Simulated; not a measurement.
# Geometry relaxation, with input and output: C5H17AlOSi (part 2 of 2)

The same run, continued: C5H17AlOSi; RKS PBE0-D4/def2-SVP. The input holds or restrains some coordinates.

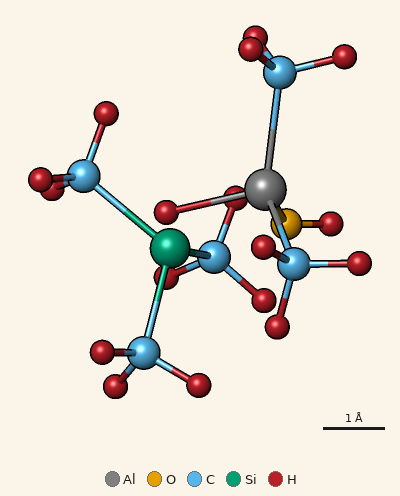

*The geometry at step 10 of the log (ball-and-stick view, seen at a tilt).*

Trajectory as extended XYZ, continued
```
25
Properties=species:S:1:pos:R:3:forces:R:3 step=5 energy=-21961.50910
Al   -1.2150    0.8840    0.8144    0.1397   1.5467   0.3533
O    -1.0249   -0.7705    0.2827    0.7222  -1.6915  -0.7604
C    -2.4500    1.9995   -0.2377    0.0295  -0.0892   0.0367
C    -1.0769    1.0888    2.7692    0.0230  -0.0416  -0.0883
Si    0.8593   -0.6445   -0.5718   -0.7372   0.3633   0.3767
H     0.3900    0.9942    0.0817   -0.1713  -0.4559  -0.0478
C     0.5261   -0.1885   -2.3590   -0.0088   0.0678  -0.0059
C     2.5865   -0.1264   -0.0021   -0.0307   0.0051   0.0293
C     0.9559   -2.5352   -0.4098   -0.0466  -0.0301   0.0353
H    -1.4676   -1.6187    0.4206    0.1661   0.2936  -0.0486
H    -2.2072    2.0126   -1.3126    0.0097  -0.0318  -0.0227
H    -2.4467    3.0460    0.1088    0.0086   0.0210   0.0233
H    -3.4911    1.6434   -0.1478   -0.0389   0.0027  -0.0006
H    -0.1509    0.6493    3.1772   -0.0097  -0.0076  -0.0024
H    -1.1051    2.1447    3.0837   -0.0034   0.0238  -0.0003
H    -1.9193    0.5865    3.2768   -0.0196   0.0024   0.0300
H     0.8429    0.8461   -2.5612   -0.0233  -0.0094   0.0099
H     1.0849   -0.8579   -3.0323    0.0225  -0.0272   0.0247
H    -0.5408   -0.2733   -2.6132   -0.0195  -0.0127   0.0444
H     2.6890   -0.2292    1.0893   -0.0066  -0.0105   0.0444
H     2.7904    0.9238   -0.2557   -0.0170   0.0309  -0.0126
H     3.3529   -0.7650   -0.4689    0.0282  -0.0471  -0.0113
H     0.1045   -3.0752   -0.8546   -0.0335   0.0628   0.0085
H     1.8664   -2.8864   -0.9211    0.0319   0.0238  -0.0266
H     1.0469   -2.8483    0.6433   -0.0153   0.0107   0.0109
25
Properties=species:S:1:pos:R:3:forces:R:3 step=6 energy=-21961.51702
Al   -1.2087    0.8853    0.8096    0.1305   1.4832   0.3480
O    -1.0164   -0.7689    0.2776    0.7791  -1.5181  -0.7591
C    -2.4562    1.9849   -0.2382   -0.0166  -0.0343  -0.0134
C    -1.0713    1.0883    2.7621    0.0133  -0.0219  -0.0165
Si    0.8678   -0.6396   -0.5766   -0.7976   0.3566   0.4591
H     0.3937    0.9998    0.0717   -0.1651  -0.4376  -0.0275
C     0.5280   -0.1771   -2.3582   -0.0059   0.0474  -0.1052
C     2.5915   -0.1317    0.0088    0.0046   0.0101   0.0273
C     0.9473   -2.5286   -0.4141    0.0044  -0.0681  -0.0090
H    -1.4499   -1.6159    0.4292    0.0946   0.1522  -0.0319
H    -2.2371    1.9646   -1.3198   -0.0088  -0.0129   0.0317
H    -2.4298    3.0409    0.0823   -0.0004  -0.0206  -0.0085
H    -3.5014    1.6455   -0.1147    0.0243   0.0190  -0.0017
H    -0.1604    0.6208    3.1747   -0.0262   0.0097  -0.0068
H    -1.0674    2.1471    3.0724    0.0019  -0.0153  -0.0024
H    -1.9317    0.6152    3.2710    0.0174   0.0228  -0.0019
H     0.8053    0.8729   -2.5502   -0.0373  -0.0897   0.0106
H     1.1168   -0.8236   -3.0333   -0.0423   0.0439   0.0599
H    -0.5376   -0.3033   -2.6128    0.0792   0.0017   0.0490
H     2.6780   -0.2254    1.1037   -0.0119  -0.0016  -0.0021
H     2.8044    0.9156   -0.2529   -0.0037   0.0045   0.0008
H     3.3597   -0.7824   -0.4419   -0.0103  -0.0055   0.0085
H     0.0813   -3.0527   -0.8504   -0.0032   0.0446   0.0084
H     1.8486   -2.8883   -0.9384   -0.0077   0.0091   0.0007
H     1.0456   -2.8438    0.6385   -0.0124   0.0210  -0.0178
25
Properties=species:S:1:pos:R:3:forces:R:3 step=7 energy=-21961.52486
Al   -1.2029    0.8868    0.8087    0.1277   1.4456   0.3132
O    -1.0049   -0.7691    0.2844    0.9172  -1.3864  -0.7919
C    -2.4740    1.9559   -0.2383    0.0185   0.0032   0.0104
C    -1.0548    1.1026    2.7566    0.0063   0.0044  -0.0091
Si    0.8746   -0.6365   -0.5794   -0.8462   0.3356   0.4699
H     0.3943    1.0045    0.0602   -0.1904  -0.3906  -0.0105
C     0.5399   -0.1640   -2.3593    0.0012  -0.0051   0.0203
C     2.5855   -0.1346    0.0426    0.0142   0.0019   0.0125
C     0.9407   -2.5295   -0.4484   -0.0141   0.0391   0.0049
H    -1.4251   -1.6169    0.4466    0.0053  -0.0085  -0.0018
H    -2.3059    1.8712   -1.3247   -0.0072  -0.0112  -0.0039
H    -2.3998    3.0257    0.0220   -0.0115   0.0041  -0.0101
H    -3.5204    1.6589   -0.0466   -0.0019   0.0003   0.0019
H    -0.1721    0.5917    3.1761    0.0053  -0.0030   0.0044
H    -0.9912    2.1634    3.0518    0.0036   0.0042   0.0062
H    -1.9399    0.6883    3.2726   -0.0018   0.0074   0.0020
H     0.7785    0.8933   -2.5432   -0.0023   0.0049  -0.0096
H     1.1495   -0.7885   -3.0319   -0.0001   0.0000  -0.0081
H    -0.5189   -0.3274   -2.6100   -0.0064  -0.0007  -0.0010
H     2.6399   -0.2093    1.1410   -0.0089  -0.0047   0.0012
H     2.8150    0.9063   -0.2312   -0.0114  -0.0061   0.0051
H     3.3591   -0.8004   -0.3757   -0.0059  -0.0010   0.0124
H     0.0598   -3.0260   -0.8849    0.0006  -0.0027  -0.0081
H     1.8318   -2.8889   -0.9880    0.0086  -0.0198  -0.0064
H     1.0414   -2.8580    0.5990   -0.0005  -0.0108  -0.0040
25
Properties=species:S:1:pos:R:3:forces:R:3 step=8 energy=-21961.52556
Al   -1.1978    0.8818    0.8077    0.1255   1.4894   0.2786
O    -0.9844   -0.7801    0.3092    1.0027  -1.3527  -0.8039
C    -2.5066    1.9101   -0.2353   -0.1497   0.1331  -0.1551
C    -1.0192    1.1413    2.7484   -0.0638   0.0714   0.1253
Si    0.8791   -0.6336   -0.5864   -0.8810   0.2374   0.5170
H     0.3827    1.0127    0.0268   -0.2229  -0.3526   0.0296
C     0.5607   -0.1409   -2.3648    0.0086  -0.0154   0.0449
C     2.5657   -0.1471    0.1103    0.0239  -0.0365   0.0229
C     0.9327   -2.5335   -0.5172   -0.0063   0.1044   0.0056
H    -1.3889   -1.6298    0.4963    0.0004  -0.0497  -0.0044
H    -2.4287    1.7184   -1.3293   -0.0483   0.0691   0.3406
H    -2.3586    3.0019   -0.0773   -0.0834  -0.2892  -0.0695
H    -3.5531    1.6813    0.0707    0.2844   0.0875  -0.1074
H    -0.1760    0.5713    3.1804   -0.0694   0.0537  -0.0217
H    -0.8659    2.2078    3.0092   -0.0160  -0.1684  -0.0308
H    -1.9379    0.8199    3.2835    0.1610   0.0533  -0.0801
H     0.7481    0.9296   -2.5317    0.0004  -0.0185  -0.0119
H     1.2080   -0.7310   -3.0339   -0.0233   0.0130  -0.0152
H    -0.4876   -0.3553   -2.6255    0.0205   0.0140  -0.0214
H     2.5597   -0.1980    1.2137   -0.0065   0.0001  -0.0819
H     2.8211    0.8856   -0.1744   -0.0096  -0.0249   0.0238
H     3.3518   -0.8330   -0.2538   -0.0599   0.0472   0.0371
H     0.0441   -3.0005   -0.9706    0.0096  -0.0202  -0.0004
H     1.8182   -2.8806   -1.0742    0.0060  -0.0279  -0.0006
H     1.0331   -2.8986    0.5183   -0.0027  -0.0176  -0.0212
25
Properties=species:S:1:pos:R:3:forces:R:3 step=9 energy=-21961.53269
Al   -1.1981    0.8817    0.8078    0.1339   1.5190   0.2913
O    -0.9849   -0.7811    0.3119    0.9764  -1.3993  -0.8023
C    -2.5081    1.9110   -0.2336   -0.0597   0.0346  -0.0483
C    -1.0135    1.1462    2.7481   -0.0273   0.0159   0.0388
Si    0.8765   -0.6355   -0.5882   -0.8894   0.2526   0.5227
H     0.3816    1.0113    0.0249   -0.2328  -0.3527   0.0211
C     0.5622   -0.1412   -2.3669    0.0163  -0.0022   0.0079
C     2.5604   -0.1488    0.1124    0.0088  -0.0174   0.0003
C     0.9331   -2.5337   -0.5169    0.0086   0.0382  -0.0072
H    -1.3917   -1.6311    0.4977    0.0233  -0.0031  -0.0153
H    -2.4243    1.7304   -1.3214   -0.0108   0.0133   0.0996
H    -2.3806    2.9982   -0.0716   -0.0163  -0.0934  -0.0186
H    -3.5500    1.6724    0.0569    0.0929   0.0222  -0.0258
H    -0.1595    0.5936    3.1770   -0.0209   0.0167  -0.0112
H    -0.8790    2.2115    3.0086   -0.0023  -0.0529  -0.0156
H    -1.9194    0.8081    3.2874    0.0565   0.0219  -0.0304
H     0.7774    0.9238   -2.5373   -0.0051  -0.0182  -0.0007
H     1.1920   -0.7466   -3.0395   -0.0191   0.0088   0.0019
H    -0.4910   -0.3272   -2.6297    0.0170   0.0083   0.0003
H     2.5537   -0.2131    1.2136   -0.0080  -0.0005  -0.0318
H     2.8117    0.8881   -0.1590   -0.0048  -0.0187   0.0153
H     3.3482   -0.8272   -0.2581   -0.0277   0.0231   0.0214
H     0.0534   -3.0085   -0.9790   -0.0084  -0.0040  -0.0030
H     1.8254   -2.8813   -1.0634    0.0027  -0.0096  -0.0021
H     1.0247   -2.9014    0.5184   -0.0037  -0.0026  -0.0081
25
Properties=species:S:1:pos:R:3:forces:R:3 step=10 energy=-21961.53830
Al   -1.1925    0.8854    0.8053    0.1441   1.5270   0.2619
O    -0.9733   -0.7835    0.3330    1.0555  -1.4216  -0.8446
C    -2.5260    1.8868   -0.2301   -0.0220   0.0010  -0.0082
C    -0.9830    1.1712    2.7396    0.0009  -0.0006  -0.0200
Si    0.8738   -0.6338   -0.5954   -0.9526   0.2260   0.5199
H     0.3653    1.0221   -0.0192   -0.2443  -0.3334   0.0702
C     0.5782   -0.1330   -2.3755    0.0113   0.0087   0.0067
C     2.5353   -0.1585    0.1542    0.0095   0.0131  -0.0034
C     0.9268   -2.5315   -0.5505   -0.0099  -0.0111   0.0030
H    -1.3577   -1.6403    0.5340    0.0076   0.0075  -0.0049
H    -2.4598    1.6866   -1.3127    0.0009  -0.0053   0.0048
H    -2.4024    2.9751   -0.0924    0.0013  -0.0056  -0.0010
H    -3.5591    1.6503    0.0809   -0.0003  -0.0029   0.0031
H    -0.1276    0.6202    3.1654    0.0021   0.0018  -0.0020
H    -0.8425    2.2369    2.9871    0.0017   0.0048   0.0021
H    -1.8837    0.8414    3.2884    0.0028   0.0045   0.0080
H     0.8219    0.9254   -2.5460    0.0013  -0.0023  -0.0035
H     1.1855   -0.7567   -3.0512   -0.0066  -0.0014  -0.0013
H    -0.4809   -0.2864   -2.6352    0.0037   0.0028  -0.0001
H     2.4933   -0.2406    1.2523   -0.0054   0.0026   0.0130
H     2.7950    0.8819   -0.0919    0.0025  -0.0020   0.0091
H     3.3332   -0.8313   -0.2005   -0.0057  -0.0055   0.0040
H     0.0448   -2.9988   -1.0169    0.0030   0.0005  -0.0057
H     1.8172   -2.8761   -1.1024   -0.0015  -0.0026  -0.0027
H     1.0182   -2.9131    0.4799    0.0001  -0.0062  -0.0085
25
Properties=species:S:1:pos:R:3:forces:R:3 step=11 energy=-21961.54661
Al   -1.1818    0.8944    0.7949    0.1197   1.5793   0.2339
O    -0.9391   -0.7871    0.3825    1.1602  -1.6603  -0.9015
C    -2.5950    1.8147   -0.2158    0.0412  -0.0175  -0.0156
C    -0.8972    1.2507    2.7111   -0.0217  -0.0112  -0.0766
Si    0.8719   -0.6349   -0.6142   -0.9904   0.1807   0.6432
H     0.3362    1.0330   -0.1005   -0.2915  -0.2437   0.1176
C     0.6320   -0.1021   -2.3958   -0.0368   0.0192  -0.0552
C     2.4759   -0.1854    0.2686   -0.0239  -0.0434   0.0635
C     0.9024   -2.5370   -0.6465   -0.0114  -0.0218   0.0442
H    -1.2748   -1.6584    0.6197    0.0221   0.1783  -0.0288
H    -2.5797    1.5592   -1.2888    0.0003  -0.0089   0.0031
H    -2.4810    2.9101   -0.1443   -0.0067   0.0055   0.0075
H    -3.6065    1.5804    0.1586   -0.0104  -0.0073   0.0201
H    -0.0314    0.7076    3.1241    0.0261  -0.0126   0.0002
H    -0.7405    2.3217    2.9193   -0.0004   0.0325   0.0018
H    -1.7792    0.9449    3.3012   -0.0141   0.0031   0.0231
H     0.9466    0.9408   -2.5602   -0.0148  -0.0796   0.0156
H     1.1875   -0.7678   -3.0787   -0.0298   0.0480   0.0351
H    -0.4400   -0.1763   -2.6537    0.1040   0.0105   0.0233
H     2.3360   -0.2864    1.3617    0.0103   0.0209  -0.1355
H     2.7710    0.8554    0.0649   -0.0279  -0.0350   0.0090
H     3.2936   -0.8640   -0.0265   -0.0230   0.0028   0.0124
H     0.0185   -2.9754   -1.1396    0.0229   0.0315   0.0100
H     1.7908   -2.8708   -1.2088    0.0010   0.0116  -0.0012
H     0.9837   -2.9676    0.3670   -0.0048   0.0175  -0.0489
25
Properties=species:S:1:pos:R:3:forces:R:3 step=12 energy=-21961.54700
Al   -1.1803    0.8911    0.7937    0.0178   1.6300   0.1903
O    -0.9308   -0.7952    0.4060    1.2155  -1.5906  -0.8894
C    -2.6354    1.7643   -0.2044    0.0457  -0.0167  -0.0104
C    -0.8500    1.3001    2.6944   -0.0191  -0.0271  -0.0852
Si    0.8653   -0.6267   -0.6148   -0.9396   0.0409   0.5562
H     0.2973    1.0487   -0.1639   -0.2199  -0.3064   0.2338
C     0.6711   -0.0774   -2.3981   -0.0557   0.0220  -0.1013
C     2.4477   -0.2170    0.3237   -0.0879   0.0598   0.1189
C     0.8893   -2.5290   -0.6929   -0.0509  -0.0303   0.0472
H    -1.2530   -1.6691    0.6522    0.0321   0.1835  -0.0310
H    -2.6527    1.4730   -1.2692    0.0083  -0.0041   0.0385
H    -2.5325    2.8635   -0.1733   -0.0142  -0.0212   0.0103
H    -3.6311    1.5297    0.2115    0.0005   0.0068   0.0103
H     0.0312    0.7721    3.0952    0.0160  -0.0065   0.0054
H    -0.6916    2.3773    2.8698   -0.0052   0.0144  -0.0086
H    -1.7127    1.0062    3.3197    0.0094   0.0079  -0.0053
H     1.0298    0.9537   -2.5534   -0.0310  -0.1051   0.0206
H     1.2016   -0.7631   -3.0822   -0.0345   0.0656   0.0485
H    -0.4027   -0.1032   -2.6643    0.1439   0.0101   0.0309
H     2.2586   -0.3177    1.4106    0.0433   0.0288  -0.1665
H     2.7708    0.8189    0.1357   -0.0175  -0.0452   0.0252
H     3.2640   -0.9113    0.0611   -0.0735   0.0177  -0.0044
H     0.0080   -2.9467   -1.2089    0.0282   0.0191   0.0199
H     1.7811   -2.8525   -1.2564   -0.0040   0.0226   0.0027
H     0.9573   -2.9901    0.3084   -0.0077   0.0238  -0.0568
25
Properties=species:S:1:pos:R:3:forces:R:3 step=13 energy=-21961.55173
Al   -1.1825    0.8879    0.7985    0.0679   1.6255   0.1856
O    -0.9325   -0.7964    0.4023    1.2014  -1.5292  -0.9068
C    -2.6366    1.7607   -0.1998    0.0278  -0.0103  -0.0113
C    -0.8475    1.3024    2.6958   -0.0291  -0.0261  -0.0512
Si    0.8635   -0.6320   -0.6192   -0.9489   0.0902   0.6367
H     0.3126    1.0390   -0.1326   -0.2793  -0.2793   0.1333
C     0.6818   -0.0795   -2.4025   -0.0651   0.0452  -0.0466
C     2.4400   -0.2106    0.3181   -0.0205   0.0035   0.0666
C     0.8830   -2.5335   -0.6920   -0.0258  -0.0042   0.0155
H    -1.2663   -1.6666    0.6399    0.0089   0.1004  -0.0156
H    -2.6546    1.4675   -1.2644    0.0045   0.0044   0.0472
H    -2.5377    2.8605   -0.1685   -0.0109  -0.0342   0.0053
H    -3.6311    1.5234    0.2189    0.0132   0.0080  -0.0015
H     0.0393    0.7811    3.0945    0.0010   0.0024  -0.0012
H    -0.6937    2.3822    2.8638   -0.0051  -0.0042  -0.0097
H    -1.7054    1.0083    3.3281    0.0206   0.0114  -0.0081
H     1.0417    0.9514   -2.5486   -0.0214  -0.0666   0.0140
H     1.2200   -0.7591   -3.0849   -0.0228   0.0339   0.0433
H    -0.3878   -0.1034   -2.6788    0.0940   0.0051   0.0121
H     2.2531   -0.3058    1.4036    0.0254   0.0151  -0.0997
H     2.7593    0.8251    0.1251   -0.0157  -0.0374   0.0104
H     3.2562   -0.9046    0.0571   -0.0284   0.0132   0.0061
H     0.0029   -2.9475   -1.2118    0.0198   0.0062   0.0103
H     1.7771   -2.8570   -1.2518   -0.0073   0.0068   0.0013
H     0.9452   -2.9938    0.3092   -0.0042   0.0199  -0.0361
25
Properties=species:S:1:pos:R:3:forces:R:3 step=14 energy=-21961.55418
Al   -1.1816    0.8891    0.7992    0.0972   1.5790   0.1432
O    -0.9263   -0.7955    0.4082    1.2113  -1.4584  -0.9077
C    -2.6429    1.7465   -0.1956    0.0020   0.0012   0.0043
C    -0.8429    1.3135    2.6888    0.0003   0.0047   0.0027
Si    0.8681   -0.6365   -0.6169   -1.0548   0.1253   0.6196
H     0.3128    1.0342   -0.1340   -0.2719  -0.2526   0.1515
C     0.6899   -0.0711   -2.3962    0.0077   0.0085  -0.0033
C     2.4400   -0.2191    0.3235    0.0060   0.0040  -0.0014
C     0.8758   -2.5349   -0.7003    0.0078  -0.0003  -0.0031
H    -1.2796   -1.6585    0.6374   -0.0061   0.0044  -0.0016
H    -2.6629    1.4473   -1.2571   -0.0001  -0.0025   0.0023
H    -2.5543    2.8463   -0.1696   -0.0018  -0.0010   0.0002
H    -3.6335    1.5044    0.2286    0.0014  -0.0030   0.0023
H     0.0508    0.8034    3.0866   -0.0011   0.0022  -0.0029
H    -0.6961    2.3959    2.8454   -0.0002   0.0002  -0.0028
H    -1.6933    1.0208    3.3307    0.0027   0.0005  -0.0041
H     1.0495    0.9593   -2.5295    0.0028   0.0006  -0.0015
H     1.2347   -0.7429   -3.0787    0.0003   0.0014   0.0007
H    -0.3742   -0.0936   -2.6815    0.0013  -0.0028   0.0038
H     2.2546   -0.3079    1.4064   -0.0015  -0.0014   0.0005
H     2.7614    0.8138    0.1260    0.0019   0.0010   0.0003
H     3.2532   -0.9159    0.0646   -0.0005  -0.0026   0.0008
H    -0.0059   -2.9405   -1.2223   -0.0024  -0.0013  -0.0024
H     1.7682   -2.8596   -1.2616   -0.0010  -0.0035  -0.0020
H     0.9347   -2.9990    0.2978   -0.0011  -0.0038   0.0007
25
Properties=species:S:1:pos:R:3:forces:R:3 step=15 energy=-21961.55503
Al   -1.1817    0.8898    0.7992    0.1061   1.5842   0.1239
O    -0.9193   -0.7967    0.4212    1.2262  -1.4710  -0.9163
C    -2.6637    1.7224   -0.1854   -0.0058   0.0017  -0.0019
C    -0.8218    1.3410    2.6781    0.0026   0.0095   0.0168
Si    0.8670   -0.6403   -0.6186   -1.0484   0.1448   0.6231
H     0.3052    1.0313   -0.1466   -0.2752  -0.2360   0.1576
C     0.7139   -0.0597   -2.3964    0.0025   0.0044   0.0082
C     2.4252   -0.2314    0.3470    0.0061  -0.0096  -0.0069
C     0.8668   -2.5378   -0.7254   -0.0061   0.0048   0.0072
H    -1.2783   -1.6576    0.6482   -0.0087  -0.0139  -0.0001
H    -2.6981    1.4068   -1.2420   -0.0009   0.0013   0.0071
H    -2.5852    2.8235   -0.1772   -0.0024  -0.0092   0.0015
H    -3.6453    1.4771    0.2585    0.0097   0.0020  -0.0031
H     0.0811    0.8432    3.0710   -0.0072   0.0038  -0.0063
H    -0.6796    2.4270    2.8159   -0.0041  -0.0107  -0.0020
H    -1.6611    1.0525    3.3365    0.0067   0.0043  -0.0070
H     1.0874    0.9674   -2.5177   -0.0001  -0.0022   0.0013
H     1.2558   -0.7328   -3.0794    0.0044  -0.0041  -0.0055
H    -0.3479   -0.0661   -2.6910   -0.0021  -0.0008  -0.0013
H     2.2223   -0.3202    1.4265   -0.0029  -0.0019   0.0052
H     2.7557    0.7997    0.1555   -0.0009   0.0019  -0.0017
H     3.2386   -0.9325    0.1003    0.0029  -0.0019   0.0007
H    -0.0152   -2.9314   -1.2562   -0.0001  -0.0006   0.0009
H     1.7590   -2.8599   -1.2885   -0.0004   0.0024  -0.0006
H     0.9194   -3.0157    0.2665   -0.0020  -0.0031  -0.0008
```

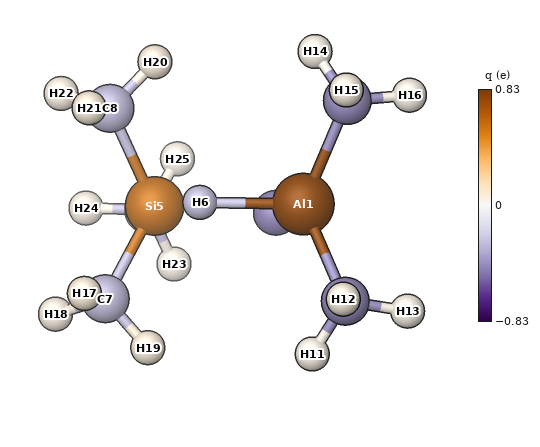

*Mulliken charges, as the colour of each atom (ball-and-stick view, seen at a tilt; atoms are numbered from 1 in the order of the input; Mulliken charges depend strongly on the basis).*

By element: Al +0.79, O −0.50, C −0.44 to −0.30, Si +0.61 and H −0.25 to +0.21 e.

Results in brief

- outcome: converged under the restraints of the input
- total energy: −21961.5551 eV
- mean-field energy: −21961.0213 eV
- dispersion energy: −0.5338 eV
- SCF solution under orbital rotations: stable
- largest force (length of the vector) at the end, held atoms and coordinates included: 2.123 eV/Å
- dipole moment: 2.66 D
- hardware: 4 CPU threads and a GPU, shared host
- wall time: 24 s (CPU time 49 s)
- peak memory: 1.1 GiB

Hardware: one NVIDIA H100 GPU, with 4 threads of AMD EPYC 7R13. The machine and GPU were shared with other jobs. The program was a development build.
